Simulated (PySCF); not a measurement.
# C$_{2}$H$_{14}$Si$_{4}$: what the fields show

| atom | x (Å) | y (Å) | z (Å) |
| --- | --- | --- | --- |
| C | 3.2001 | 0.8019 | 0.3390 |
| Si | 2.5082 | -0.9388 | 0.0154 |
| Si | 0.4773 | -0.7502 | -1.0924 |
| Si | -1.2230 | 0.4196 | -0.0019 |
| C | -1.5705 | -0.4928 | 1.6404 |
| Si | -3.2372 | 0.7729 | -1.1055 |
| H | 4.1332 | 0.7662 | 0.8934 |
| H | 2.5000 | 1.4012 | 0.9147 |
| H | 3.3927 | 1.3285 | -0.5917 |
| H | 3.5537 | -1.7018 | -0.6847 |
| H | 2.3565 | -1.5985 | 1.3233 |
| H | -0.0116 | -2.0991 | -1.4326 |
| H | 0.6813 | -0.1307 | -2.4151 |
| H | -0.6801 | 1.7342 | 0.4204 |
| H | -2.2931 | 0.0417 | 2.2504 |
| H | -1.9696 | -1.4870 | 1.4581 |
| H | -0.6667 | -0.6085 | 2.2322 |
| H | -3.0383 | 1.5381 | -2.3394 |
| H | -3.8718 | -0.4901 | -1.4971 |
| H | -4.2462 | 1.5040 | -0.3301 |

Geometry: GFN2-xTB.

Level of theory: mPW1PW91/pcSseg-1, SCF density, in a dichloromethane solvent model, non-relativistic (PySCF).

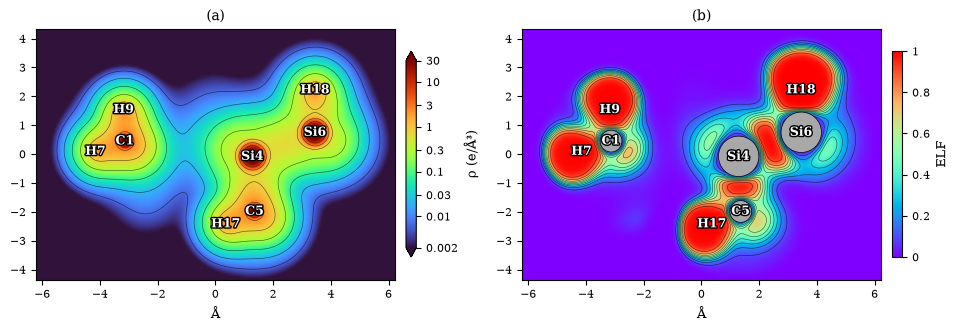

Figure 1. (a) total electron density; (b) ELF on the plane of atoms C5, Si4 and Si6. Grey discs cover the atomic cores in the ELF map.

### What does the map show?

The plane passes through C, Si and H nuclei.
C–Si (1.91 Å): ρ is about 0.89 e/Å³ halfway; the ELF peaks at about 0.95 between the atoms; localised, covalent bonding.
Si–Si (2.32 Å): ρ is about 0.65 e/Å³ halfway; the ELF peaks at about 1 between the atoms: a shared electron pair.
C–H (1.09 Å): ρ is about 2 e/Å³ halfway; the ELF climbs to about 1 towards the hydrogen, as it does in any bond to H; an ordinary covalent bond to hydrogen.
Si–H (1.47 Å): ρ is about 0.79 e/Å³ halfway; the ELF climbs to about 1 towards the hydrogen.

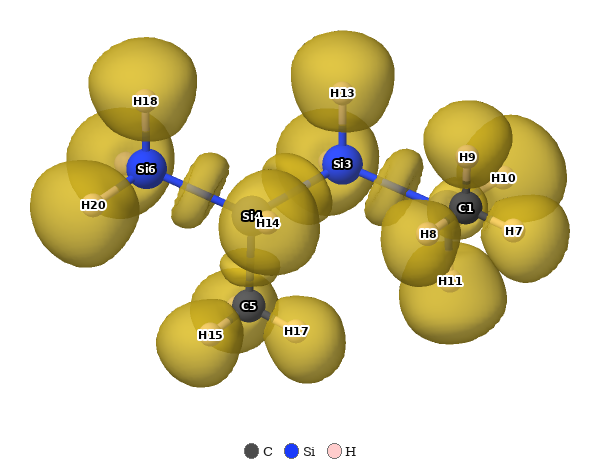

Figure 2. Isosurface of the electron localisation function at 0.8 (yellow), seen across its widest extent. Only the valence region is drawn (cores and ρ < 0.01 e/Å³ removed).

### Identify the bonds, lone pairs and shells in this picture.

At this value the surface marks out two regions between bonded C–Si atoms (shared pairs), three regions between bonded Si–Si atoms (shared pairs) and 14 regions around hydrogen nuclei. Profiles from the grid: C–Si (1.90 Å): the ELF peaks at about 0.95 between the atoms, as expected for a shared electron pair.

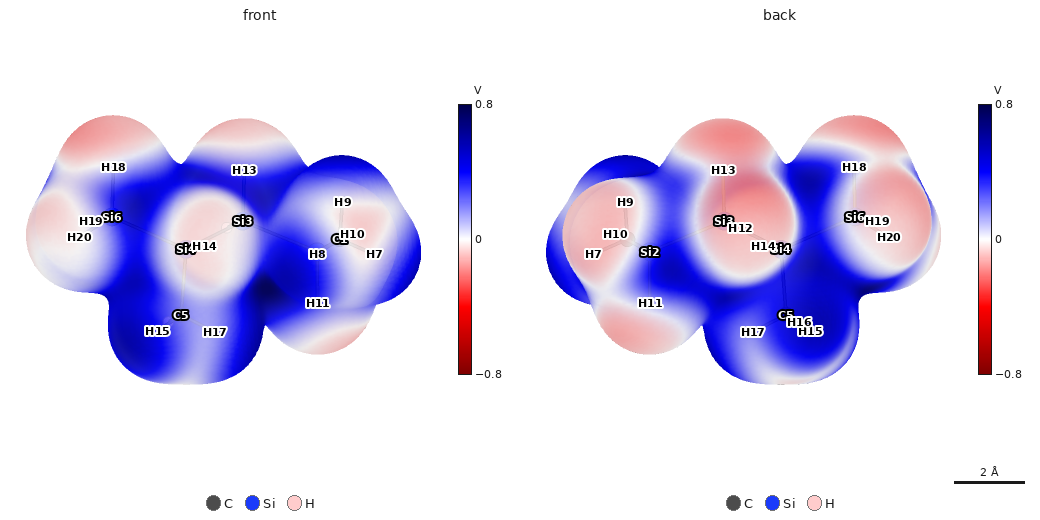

Figure 3. The electrostatic potential painted on the density surface at 0.001 e/bohr³, seen from the front and from behind; red is negative and blue positive.

### Which sites attract a positive test charge, and which a negative one?

A positive charge is drawn to the negative regions and a negative charge to the positive ones. The most negative region (about −0.2 V) lies over H12, H13 and H18, the most positive (about +0.7 V) over Si2, Si4, Si6 and H17.

### How polar is the molecule by this calculation?

Its dipole moment is 1.02 D.

The mPW1PW91/pcSseg-1 NMR shielding run behind this (20 atoms in its input) took 44 s on one thread of Arm Neoverse V1, with a peak memory of 1.1 GiB. The host was shared with other jobs.
